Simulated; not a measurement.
## Electronic structure of C2H8InNO (SMILES C[O][In]([CH3])[NH2]) in real space

The calculation's input:

```
crystal:
  periodic: [false, false, false]
  atoms:
    - {symbol: C, position_ang: [-2.065536, 0.941015, 0.711063]}
    - {symbol: O, position_ang: [-1.267115, -0.203357, 0.770379]}
    - {symbol: In, position_ang: [0.508869, -0.302668, -0.139335]}
    - {symbol: C, position_ang: [1.572468, -2.137629, 0.002527]}
    - {symbol: N, position_ang: [0.832542, 1.396540, -1.176283]}
    - {symbol: H, position_ang: [-2.316392, 1.238717, -0.318510]}
    - {symbol: H, position_ang: [-1.601949, 1.812560, 1.199567]}
    - {symbol: H, position_ang: [-3.011942, 0.748479, 1.231266]}
    - {symbol: H, position_ang: [0.973961, -2.849781, 0.568820]}
    - {symbol: H, position_ang: [2.525855, -1.983083, 0.507760]}
    - {symbol: H, position_ang: [1.764945, -2.535338, -0.994009]}
    - {symbol: H, position_ang: [1.767078, 1.652860, -1.454285]}
    - {symbol: H, position_ang: [0.317217, 2.221675, -0.908959]}
basis:
  gaussian: {orbitals: def2-TZVPP}
hamiltonian: {xc: pbe0, dispersion: d4}
output: {orbitals: {seedname: orbitals}}
```

Command:

```sh
dft run in.yaml --threads 2 --pin off --events-out ev --progress --plain --max-ram 32768MiB --backend cuda --devices 0, --max-vram 18GiB
```

Geometry: PBE0-D4/def2-TZVP; core potentials replace the inner electrons of In.

The calculation used RKS PBE0-D4/def2-TZVPP.

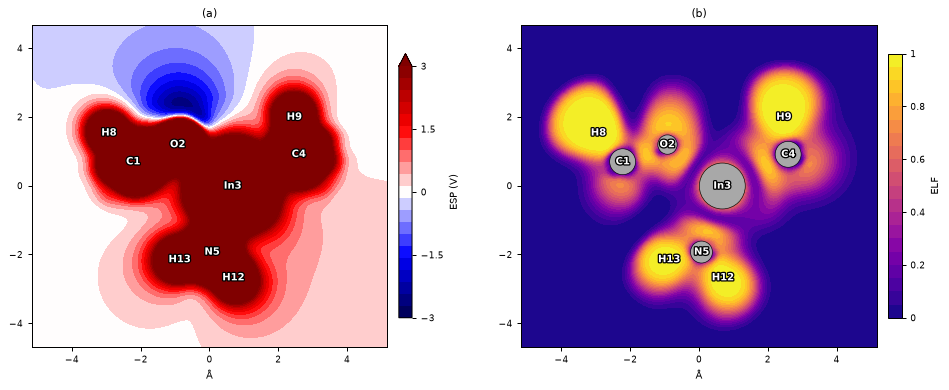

Figure 1. (a) molecular electrostatic potential; (b) electron localisation function on the plane of atoms C1, O2 and In3. Grey discs cover the atomic cores in the ELF map.

**What do the fields say about this system?**

The plane passes through C, O, In, N and H nuclei. C–O (1.40 Å): the ELF peaks at about 0.85 between the atoms; a polar covalent bond. In–O (2.00 Å): the ELF peaks at about 0.85 in the valence shell of O, 0.6 Å from its nucleus, and drops to about 0.15 between the two atoms. In–N (2.02 Å): the ELF peaks at about 0.85 in the valence shell of N, 0.6 Å from its nucleus, and drops to about 0.15 between the two atoms. C–In (2.13 Å): the ELF peaks at about 0.90 in the valence shell of C, 0.7 Å from its nucleus, and drops to about 0.20 between the two atoms. N–H (1.01 Å): the ELF climbs to about 1 towards the hydrogen, as it does in any bond to H; a covalent bond by its length. The ELF also peaks beside O2, away from the bonds: lone-pair regions. In this plane, outside the dense part of the molecule, the potential is most negative (−2.6 V) near O2.

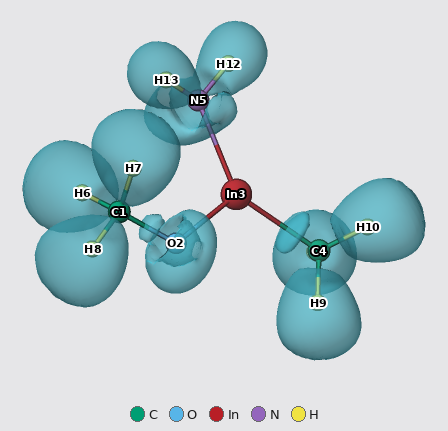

Figure 2. Isosurface of the electron localisation function at 0.8 (cyan), seen at an oblique angle. Core shells and regions of very low density are left out.

**Describe the localisation domains.**

At this value the surface marks out one region between bonded C–O atoms (shared pairs), six regions around hydrogen nuclei, one lobe of the valence shell of C pointing towards In (polar bonds), one region wrapped around O (its valence shell) and one joined region spread over several atoms (H, N), in which their bonds and any lone pairs are merged.

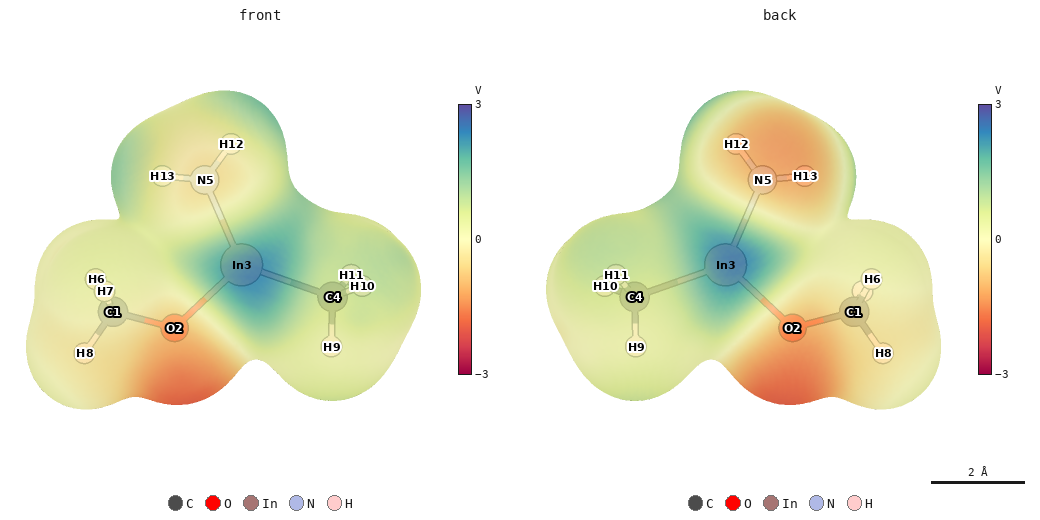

Figure 3. The electrostatic potential painted on the density surface at 0.002 e/bohr³, seen from the front and from behind; the colour scale runs from red (negative) to blue (positive).

**Describe the electrostatic potential map.**

The most negative region (about −1.9 V, or −44 kcal/mol for a unit charge) lies over O2, the most positive (about +2.3 V, or +53 kcal/mol for a unit charge) over In3. O2 is a likely acceptor of a hydrogen bond.

The PBE0-D4/def2-TZVPP single point behind this (13 atoms in its input) needed 7 s (wall time) on one NVIDIA H100 GPU, with 2 threads of AMD EPYC 7R13. The host and GPU were shared, so the time is rough. The program was a development build.
